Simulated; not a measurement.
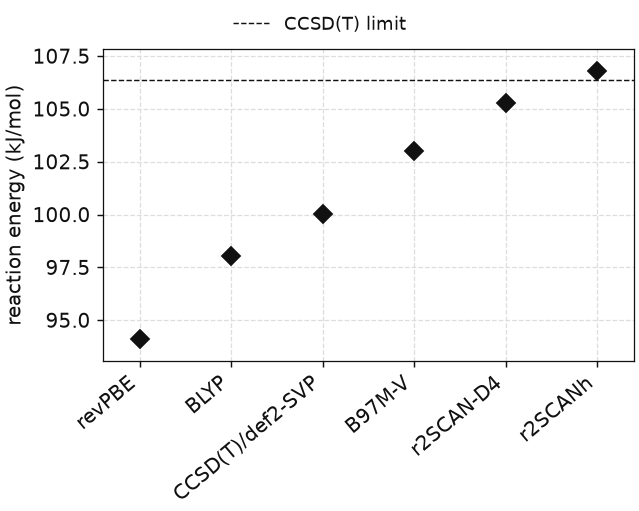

Electronic reaction energy of AlHSBrCl ([SH][Al]([Cl])[Br]) + AlBH₄ ([BH2][AlH2]) → Al₂BH₃BrCl ([AlH2][BH][Al]([Cl])[Br]) + H₂S (S) (SMILES in brackets) at several levels (functionals in def2-TZVPP unless a basis is named), isolated molecules at PBE0-D4 triple-zeta geometries, minima by their frequencies, no zero-point or thermal terms. The line is frozen-core CCSD(T) at the basis limit (MP2 extrapolated from triple and quadruple zeta, plus CCSD(T) less MP2 in a smaller set). No dispersion term is added to revPBE, BLYP and r2SCANh. The distance of CCSD(T)/def2-SVP to the limit includes basis error.

What do zero-point energy and temperature add?

Answer. Zero-point change −3.9 kJ/mol; at 298.15 K and 1 bar the CCSD(T) limit plus thermal terms gives an enthalpy of reaction of 105.5 and a free energy of 102.5 kJ/mol (harmonic PBE0-D4 modes, ideal gas).

Give the values.

Answer.
| level | kJ/mol | less CCSD(T) limit |
| --- | --- | --- |
| revPBE | 94.1 | −12.3 |
| BLYP | 98.0 | −8.3 |
| CCSD(T)/def2-SVP | 100.0 | −6.4 |
| B97M-V | 103.0 | −3.4 |
| r2SCAN-D4 | 105.3 | −1.1 |
| r2SCANh | 106.8 | 0.4 |
| CCSD(T) limit | 106.4 | 0.0 |

Note: no scalar relativity up to krypton; outer-core shells are correlated without core-valence functions, which makes the correlated values less sure; one conformer of each flexible molecule.
